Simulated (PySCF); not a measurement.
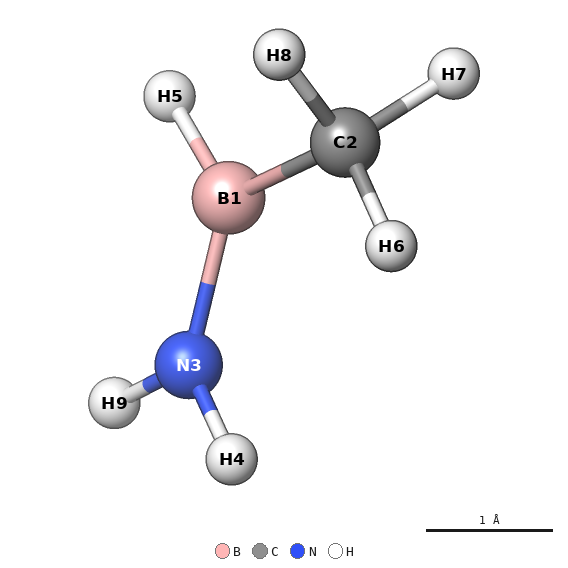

Orthographic view with a scale bar. The geometry was computed by an optimisation with PBE0-D4/def2-TZVP. No frequency run is at hand to confirm it as a minimum.

Write Cartesian coordinates in Å in the frame of the picture: x to the right, y up, z towards the viewer, origin at the mean of the atomic positions.

```xyz
9
CH6BN
B   -0.31   0.23  -0.44
C    0.62   0.67   0.74
N   -0.62  -1.11  -0.67
H   -0.28  -1.86  -0.10
H   -0.78   1.04  -1.20
H    0.99  -0.16   1.35
H    1.49   1.22   0.36
H    0.10   1.37   1.40
H   -1.22  -1.41  -1.43
```

Cost: the PBE0-D4/def2-TZVP run behind this (9 atoms in its input) needed 81 s (wall time) on 4 threads of Arm Neoverse V1. The host was shared with other jobs, which can slow a run.
